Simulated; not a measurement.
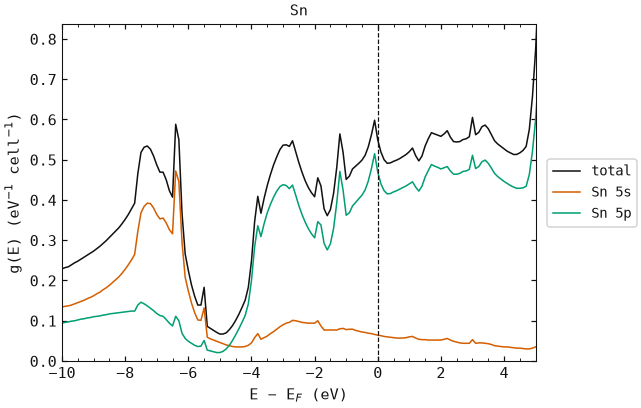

Density of states. Energies are counted from the Fermi level. The partial curves are projected on Löwdin-orthogonalised atomic shells.

System: Sn, space group Im-3m, 1 atom in the cell, bcc type.

```yaml
crystal:
  lattice:
    - [-1.88356, 1.88356, 1.88356]
    - [1.88356, -1.88356, 1.88356]
    - [1.88356, 1.88356, -1.88356]
  atoms:
    - { symbol: Sn, position: [0.00000, 0.00000, 0.00000] }
```

Computed with an electronic-structure code: DFT HSE06, scalar-relativistic, plane waves, PAW, no spin polarisation, 8×8×8 k mesh, 600 eV cutoff, Gaussian smearing of 0.05 eV.

### Metal or insulator, and how many states lie at the Fermi level?

It is a metal. The density of states at the Fermi level is about 0.55 per eV and cell (mean within 0.25 eV).

### Which states dominate at the Fermi level?

By projected weight, the states within 0.3 eV of the Fermi level are Sn 5p (90 %) and Sn 5s (10 %).

The HSE06 single point behind this needed 2.2 min (wall time) on 4 threads (processor not recorded). The program was a development build.
